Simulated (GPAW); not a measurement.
# C₂ in line between two carbon chains: one junction, four ways to compute it

The conductance of C₂ in line between two carbon chains at zero bias, for electrons of each energy, on one geometry (GPAW), by PBE and DZP basis; PBE and SZP basis; PBE and SZ basis; LDA and DZP basis. SZ, SZP and DZP are atomic-orbital bases of growing size. The atoms stand where they were built, without relaxation. Both spins are treated alike.

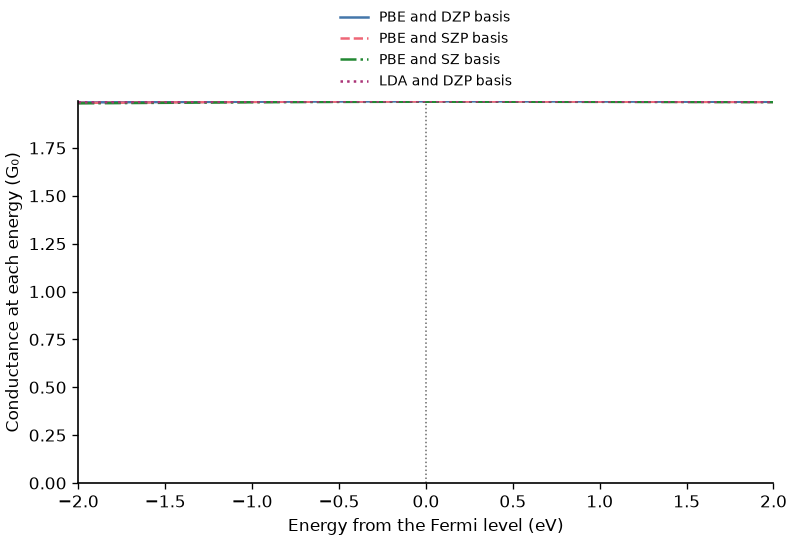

| run | conductance at the Fermi level (G₀ = 2e²/h) |
| --- | --- |
| PBE and DZP basis | 1.99 |
| PBE and SZP basis | 1.99 |
| PBE and SZ basis | 1.99 |
| LDA and DZP basis | 1.99 |

At the Fermi level the conductances lie within 1 % of each other. Over the whole window the curves differ from the first one by 0.00, 0.00 and 0.00 (root mean square). The largest difference from the first one anywhere in the window is 0.0050 G₀.

Measured cost of this study's runs, whether or not they are used above (GPAW, transmission, C, 14 atoms, k-mesh 1×1×4, transverse mesh 1×1), all on 1 thread of Arm Neoverse N1, shared host:

| level | basis | wall time |
| --- | --- | --- |
| PBE, LCAO | dzp | 35 s |
| PBE, LCAO | szp(dzp) | 26 s |
| PBE, LCAO | sz(dzp) | 18 s |
| LDA, LCAO | dzp | 31 s |
